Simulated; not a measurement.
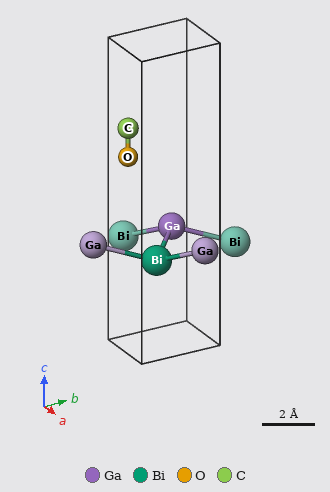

The structure as given in the input (ball-and-stick view of the cell of the calculation, with the vacuum cut short, seen slightly off an axis; neighbours outside the cell are drawn fainter).

GaBiCO: single-point calculation

GaBiCO (slab, 4 atoms in the cell), computed with DFT PBE+D3(BJ), scalar-relativistic, plane waves, PAW, no spin polarisation.

Figures and captions count atoms from 1; the log counts them from 0 in places.

### Input file
```yaml
crystal:
  lattice:
    - [4.4906643108, 0.0, 0.0]
    - [-2.2453321554, 3.8890293731, 0.0]
    - [0.0, 0.0, 19.1509857729]
  atoms:
    - { symbol: Ga, position: [0.3333333333, 0.6666666667, 0.2506913132] }
    - { symbol: Bi, position: [0.6666666667, 0.3333333333, 0.2088665329] }
    - { symbol: O, position: [0.3333333333, 1.1111111111, 0.4177845395] }
    - { symbol: C, position: [0.3333333333, 1.1111111111, 0.4778336678] }
basis:
  ecutwfc: 420
kpoints:
  mp_grid: { grid: [6, 6, 1] }
hamiltonian:
  xc: pbe
  dispersion: d3bj
scf:
  occupations: { method: gaussian, width: 0.05 }
output:
  forces: true
  eigenvalues: true
efield:
  axis: 3
  dipole_correction: true
  ramp_width: 0.04
```

Run on 1 thread of Arm Neoverse V1, 24 GiB of memory available, shared host.

Run as:
```bash
dft run input.yaml --threads 1 --pin off --max-ram 3072MiB --backend cpu --events-out ev --progress --plain --runs-dir out
```

### What the program printed
```
Engine: dft, aarch64-unknown-linux-gnu
Pseudopotentials: kind: paw
Pseudopotential: Ga, paw, valence charge 13, recommended cutoff 420 eV (normal), Ga.paw
Pseudopotential: Bi, paw, valence charge 15, recommended cutoff 420 eV (normal), Bi.paw
Pseudopotential: O, paw, valence charge 6, recommended cutoff 420 eV (normal), O.paw
Pseudopotential: C, paw, valence charge 4, recommended cutoff 420 eV (normal), C.paw
Functional definition: PBE
  parameter kappa = 0.804
  parameter beta = 0.06672455060314922
  exchange = pbe_x(kappa = kappa, mu = beta*pi^2/3)
  correlation = pbe_c(beta = beta)
Crystal: 4 atoms, lattice volume = 334.459 Å³
Basis set: ecut = 420 eV, 6551 PW (Γ), exchange–correlation on 64×64×270 points (8 copies of the dense FFT grid, shifted against one another)
Bands: 23, of which v1, the nominal top of the filled ones, is band 19 counted from 1 (18 counted from 0)
Symmetry: 1 space group operations
Space group: P1 (ITA 1), of the structure as read, at distance tolerance 6.9e-5 Å
k-points: 20 of 36 (time reversal used)
Non-local potential: Ga, projectors of the file, l = 0: 2, l = 1: 2, l = 2: 3, l = 3: 1
Non-local potential: Bi, projectors of the file, l = 0: 2, l = 1: 2, l = 2: 2, l = 3: 2
Non-local potential: O, projectors of the file, l = 0: 2, l = 1: 2, l = 2: 1
Non-local potential: C, projectors of the file, l = 0: 2, l = 1: 2, l = 2: 1
PAW form: soft (Blöchl's): semilocal exchange-correlation on the pseudo side does not see the compensation charge
PAW one-centre angular grid: Ga, 590 points (default); XC on 64 Gauss nodes
PAW one-centre angular grid: Bi, 590 points (default); XC on 64 Gauss nodes
PAW one-centre angular grid: O, 110 points (default); XC on 64 Gauss nodes
PAW one-centre angular grid: C, 110 points (default); XC on 64 Gauss nodes
Initial density: superposition of atomic densities (neutral atoms: chi_scale 0, normalization atom), corrected by the library's trained network
Initial wavefunctions: pseudopotential atomic-orbital guess
Functional: x = pbe(κ = 0.804, μ = 0.2195149727645171), c = pbe(β = 0.06672455060314922)
SCF iter   1: F=—  HF=-16995.867596 eV  |F-HF|=—  |Δ(HF+E_count)|=         —  Δρ=4.04e-3  dr2=8.37e-2  ethr=1.77e-3  p=-0.098 e·Å  D=-5.28e-2 V/Å  ΔV_dip=1.01 eV  dr2_dipole=1.04e-2  V_vac-E_F(+/−)=5.38/4.37 eV  ⟨swp⟩=7.5  Hψ=2644  notcnv=0
efield: sawtooth ramp at fractional position 0.8234 (placed from the atoms, in the widest stretch of the axis that holds none; the zero of the levels goes with the place), width 0.0400; the density the first Hamiltonian is built on has a dipole p = -0.098 e·Å; the dipole correction subtracts the counter field D = -5.28e-2 V/Å, which shifts the + side's vacuum level by +1.01 eV against the − side's; the planar-averaged density in the ramp window peaks in size at 3.6e-5 e/Å³
preconditioner: auto → Resta (q_TF=auto, 1.899 Å⁻¹)  ε∞=1.8  [insulator: Δε(μ)=0.162 eV  Ē_g=11.535 eV  σ=0.050 eV  W_gap=0.98  n_scr=52 (ndim 8)  ℏωp=10.4 eV  f_vac=0.632  D(μ)=0.13/eV (n_scr^D=0)  ε∞_Penn≈1.8  vacuum switching on, ρ_ref=9.6e-3 e/Å³]
SCF iter   2: F=—  HF=-16995.852111 eV  |F-HF|=—  |Δ(HF+E_count)|=   1.55e-2  Δρ=2.84e-3  dr2=4.42e-2  ethr=2.20e-4  p=-0.035 e·Å  D=-1.91e-2 V/Å  ΔV_dip=0.37 eV  dr2_dipole=9.57e-5  V_vac-E_F(+/−)=4.90/4.53 eV  ⟨swp⟩=3.0  Hψ=1140  notcnv=0
SCF iter   3: F=—  HF=-16995.844554 eV  |F-HF|=—  |Δ(HF+E_count)|=   7.56e-3  Δρ=9.52e-4  dr2=5.41e-3  ethr=1.16e-4  p=-0.030 e·Å  D=-1.64e-2 V/Å  ΔV_dip=0.31 eV  dr2_dipole=4.11e-4  V_vac-E_F(+/−)=4.77/4.45 eV  ⟨swp⟩=2.0  Hψ=920  notcnv=0
SCF iter   4: F=—  HF=-16995.843448 eV  |F-HF|=—  |Δ(HF+E_count)|=   1.11e-3  Δρ=3.73e-4  dr2=7.88e-4  ethr=1.42e-5  p=-0.015 e·Å  D=-7.86e-3 V/Å  ΔV_dip=0.15 eV  dr2_dipole=2.68e-4  V_vac-E_F(+/−)=4.60/4.45 eV  ⟨swp⟩=2.0  Hψ=974  notcnv=0
SCF iter   5: F=—  HF=-16995.843392 eV  |F-HF|=—  |Δ(HF+E_count)|=   5.61e-5  Δρ=1.74e-4  dr2=2.39e-4  ethr=2.07e-6  p=-0.002 e·Å  D=-1.28e-3 V/Å  ΔV_dip=0.02 eV  dr2_dipole=2.40e-5  V_vac-E_F(+/−)=4.49/4.47 eV  ⟨swp⟩=2.0  Hψ=626  notcnv=0
SCF iter   6: F=—  HF=-16995.843396 eV  |F-HF|=—  |Δ(HF+E_count)|=   4.11e-6  Δρ=4.94e-5  dr2=1.28e-5  ethr=6.28e-7  p=-0.003 e·Å  D=-1.38e-3 V/Å  ΔV_dip=0.03 eV  dr2_dipole=7.70e-7  V_vac-E_F(+/−)=4.49/4.46 eV  ⟨swp⟩=2.0  Hψ=518  notcnv=0
SCF iter   7: F=—  HF=-16995.843501 eV  |F-HF|=—  |Δ(HF+E_count)|=   1.04e-4  Δρ=2.29e-5  dr2=1.18e-6  ethr=3.37e-8  p=-0.003 e·Å  D=-1.44e-3 V/Å  ΔV_dip=0.03 eV  dr2_dipole=3.60e-8  V_vac-E_F(+/−)=4.49/4.46 eV  ⟨swp⟩=2.0  Hψ=720  notcnv=0
SCF iter   8: F=-16995.843501 eV  HF=-16995.843501 eV  |F-HF|=6.21e-8  |Δ(HF+E_count)|=   8.90e-8  Δρ=6.53e-6  dr2=9.04e-8  ethr=2.63e-10  p=-0.003 e·Å  D=-1.47e-3 V/Å  ΔV_dip=0.03 eV  dr2_dipole=1.83e-9  V_vac-E_F(+/−)=4.49/4.46 eV  ⟨swp⟩=5.8  Hψ=2490  notcnv=0
SCF 1 converged in 8 iterations: F = -16995.843501 eV  dr2 = 9.04e-8
  greatest PAW one-centre occupation: 0.995 electrons in one spin orbital (limit 2), on the Ga atom at site 0 (counted from 0), in its partial waves of l = 2
SCF converged after 8 iterations
Free energy (F): -16995.843501 eV
Harris-Foulkes:  -16995.843501 eV  (|F-HF|=6.21e-8)
Internal energy: -16995.843320 eV  (E = F + TS)
E sigma→0 (E₀):  -16995.843410 eV
Entropy (-TS):   -0.000181 eV (-0.045 meV/atom)
Fermi energy:    -1.507767 eV
Dipole field:    D = -0.001514 V/Å  (p = -0.002799 e·Å, saw-weighted, corrected)
Work function:   Φ+ = 4.4914 eV   Φ− = 4.4624 eV
Levels:          The Fermi level and band energies are counted from a zero that moves with the ramp; work functions are not
--- Per-component energies (eV) ---
  E_band       = -573.561089
  E_kinetic    = 668.949693
  E_local      = -15947.384275  (includes V_loc(G=0)·N_el)
  E_nonlocal   = 1058.610596
  E_hartree    = 7363.593661
  E_xc         = -335.757250
  E_vxc        = -346.762446  (∫ρ·V_xc dr)
  E_paw        = -12905.991881  (= ΣΔE_a)
  E_vpaw       = -734.101726  (= ΣTr[D̂ρ^β])
  E_aug_tail   = 0.001879  (compensation charges beyond the density's cutoff)
  E_efield     = 0.000002  (sawtooth field / dipole correction)
  E_vefield    = -0.064877  (∫n·V_field dr)
  E_ewald      = 3102.509310
  E_disp       = -0.375053  (pairwise vdW)
  E_smearing   = -0.000181  (= −TS)
  E_closure    = 0.000000  (closes the sum)
  Σ components = -16995.843501   (vs F -16995.843501, Δ=0.00e0)
--- Forces (eV/Å), atoms counted from 1 ---
  atom   1  Ga     0.00150902    -0.00257313     0.00270657
  atom   2  Bi     0.01383566     0.01080180    -0.01399612
  atom   3  O     -0.02078644    -0.01265858     1.55974176
  atom   4  C      0.00544426     0.00443090    -1.54819003
  max |Σ_I F_I| component: 2.62e-4 eV/Å
--- Band table (eV; the first three rows and the last of 20) ---
  k-point 0: bands = ["-26.5139", "-23.6815", "-23.6804", "-23.6454", "-23.6311", "-23.6302", "-16.3441", "-16.2869", "-16.2866", "-16.2121", "-16.2118", "-12.6571", "-11.6397", "-9.0943", "-9.0846", "-6.6872", "-4.8805", "-1.5919", "-1.5911", "-1.4335", "0.6157", "0.6273", "1.0216"]
  k-point 1: bands = ["-26.5127", "-23.6814", "-23.6788", "-23.6436", "-23.6318", "-23.6299", "-16.3400", "-16.2910", "-16.2878", "-16.2161", "-16.2079", "-12.4675", "-11.6334", "-9.1302", "-9.0948", "-6.6382", "-5.3618", "-2.9332", "-2.0190", "0.0668", "0.4108", "0.5931", "1.0938"]
  k-point 2: bands = ["-26.5104", "-23.6834", "-23.6739", "-23.6399", "-23.6332", "-23.6291", "-16.3308", "-16.3009", "-16.2895", "-16.2240", "-16.2001", "-12.0032", "-11.6195", "-9.2014", "-9.1113", "-6.6948", "-6.5289", "-2.8616", "-2.6386", "-0.2333", "0.0928", "0.5401", "0.7852"]
  k-point 19: bands = ["-26.5092", "-23.6847", "-23.6711", "-23.6381", "-23.6336", "-23.6288", "-16.3249", "-16.3074", "-16.2900", "-16.2277", "-16.1964", "-11.7169", "-11.5930", "-9.2359", "-9.1187", "-7.3873", "-6.4916", "-2.8861", "-2.4851", "-0.6879", "-0.0527", "0.4470", "0.5145"]
```

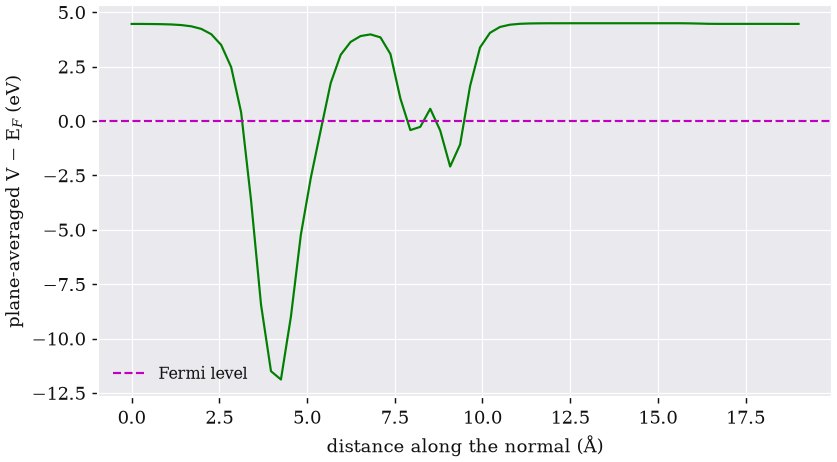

Plane average of the electrostatic potential energy of an electron across the cell, from the Fermi level. The vacuum level lies 4.49 eV above the Fermi level on the upper side and 4.46 eV on the lower.

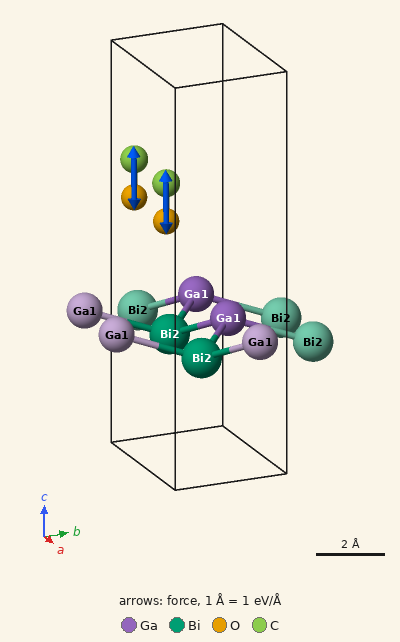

Forces on the atoms as blue arrows (ball-and-stick view of the 2 × 1 repeat of the cell, with the vacuum cut short, seen slightly off an axis; neighbours outside the cell are drawn fainter; atoms are numbered from 1 in the order of the input); the smallest are left out. The largest act on O3 (1.56 eV/Å); C4 (1.55 eV/Å). The geometry is not a stationary point of this energy.

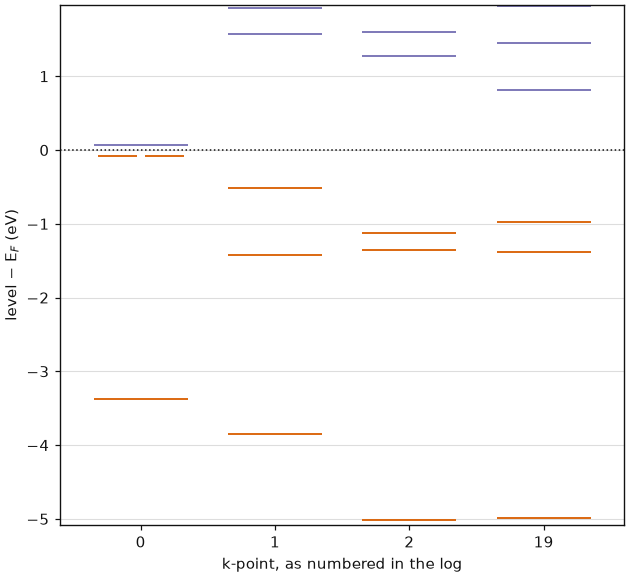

Kohn–Sham levels near the Fermi level (dotted) at the few k-points that the log prints; levels within 0.02 eV of each other stand side by side. Among these points the highest filled and lowest empty levels are 0.16 eV apart, which is the gap on the mesh.

### Key numbers

- outcome: converged
- electrons treated: 38
- free energy: −16995.8435 eV
- work function, top face: 4.49 eV
- work function, bottom face: 4.46 eV
- Fermi energy: −1.508 eV
- gap on the k-point mesh: 0.16 eV
- work function (upper face): 4.49 eV
- largest force (length of the vector): 1.560 eV/Å
- wall time: 14 s
- peak memory: 0.5 GiB

### Notes

Spin–orbit coupling is left out, which matters for Bi.
